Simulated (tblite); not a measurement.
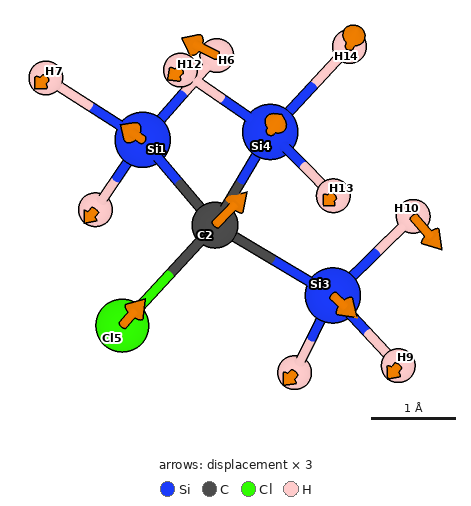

A relaxation of CH$_{9}$ClSi$_{3}$. The starting structure is drawn; orange arrows show the displacements, 3 times their true length. The two geometries are superimposed by the best rigid fit.

Style: ball-and-stick. Shown from a free direction.

Computed with GFN2-xTB geometry optimisation, gas phase in tblite. 

**What happened in the run?**

The largest move after the best rigid fit is that of the C atom, 0.20 Å. Largest moves by element: C 0.20 Å, H 0.20 Å, Cl 0.16 Å, Si 0.15 Å. Near-neighbour distances that change, for instance: C–Si 1.811 → 1.908 Å, H–Si 1.505 → 1.462 Å, C–Cl 1.785 → 1.825 Å, H–Si 1.480 → 1.464 Å. Among the angles between lasting bonds that change: Si–C–Cl 111.1° → 104.0°, Si–C–Si 108.0° → 114.4°, Si–C–Cl 110.4° → 104.0°. The energy falls by 12.1 kcal/mol in 31 geometry steps. Cost: 0.39 s on 1 thread of Arm Neoverse N1, on a shared host.
